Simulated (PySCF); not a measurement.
```xyz
9

C     2.7111    0.0714   -0.0877
C     1.5173   -0.0601   -0.0639
C     0.1264   -0.2082   -0.0367
C    -0.6966   -1.2922   -0.1633
N    -1.9717   -0.9238   -0.0665
C    -1.9398    0.3605    0.1161
O    -0.7057    0.8707    0.1465
H     3.7542    0.1762   -0.1098
H    -2.7816    1.0115    0.2402
```

Geometry: GFN2-xTB.

Method: PySCF, UKS B3LYP, pcH-1 on C H N O, non-relativistic, mean-field spin-orbit, GIAO.

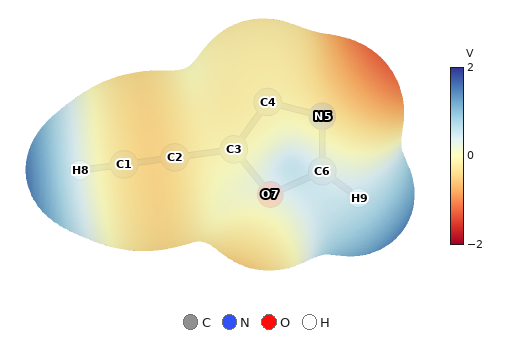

C5H2NO (SMILES C#Cc1[c]nco1) (doublet). The electrostatic potential painted on the density surface at 0.001 e/bohr³, seen across its widest extent; the colour scale runs from red (negative) to blue (positive).

Question: Where is the surface potential most negative and most positive?

Answer: The most negative region (about −1.2 V) lies over N5, the most positive (about +1.5 V) over H8 and H9. N5 is a likely acceptor of a hydrogen bond.

Time and hardware: the PySCF run behind this (9 atoms in its input) needed 27 s of wall time on one thread of Arm Neoverse V2, with a peak memory of 0.66 GiB. The host was shared with other jobs.
